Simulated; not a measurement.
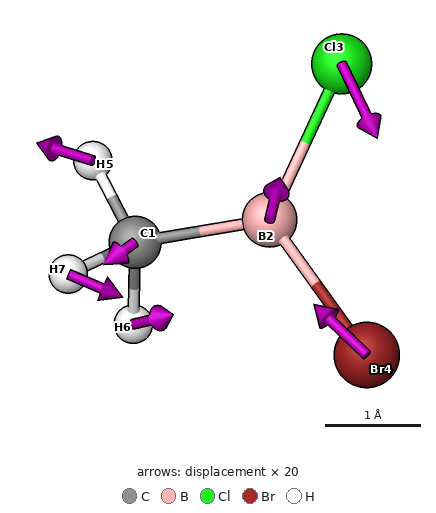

This is a relaxation of CH₃BBrCl (coarse preliminary run). The starting structure is drawn; purple arrows show the displacements, magnified 20 times. The two geometries are superimposed by the best rigid fit.

The picture is a ball-and-stick view, seen at a tilt.

The start comes from a force field.

Computed with RKS PBE-D4/def2-SVP. Set-up: force threshold 0.03 eV/Å; at most 200 steps.

> Describe the change and its energy.

Over 4 geometry steps the energy falls by 0.091 eV. Largest force component: 1.7 eV/Å at the start, 0.021 eV/Å at the end. Cl3 moves most after the best rigid fit: 0.050 Å. By element the largest moves are Cl 0.050 Å, Br 0.041 Å, H 0.037 Å, B 0.034 Å, C 0.022 Å. Near-neighbour distances that change, for instance: B2–Cl3 1.816 → 1.762 Å, C1–H5 1.072 → 1.106 Å, C1–H6 1.135 → 1.111 Å, B2–Br4 1.945 → 1.929 Å. Bond angles that change, for instance: C1–B2–Cl3 118.9° → 122.3°, C1–B2–Br4 122.1° → 119.9°. The run took of the order of 16 core-seconds on a shared host.
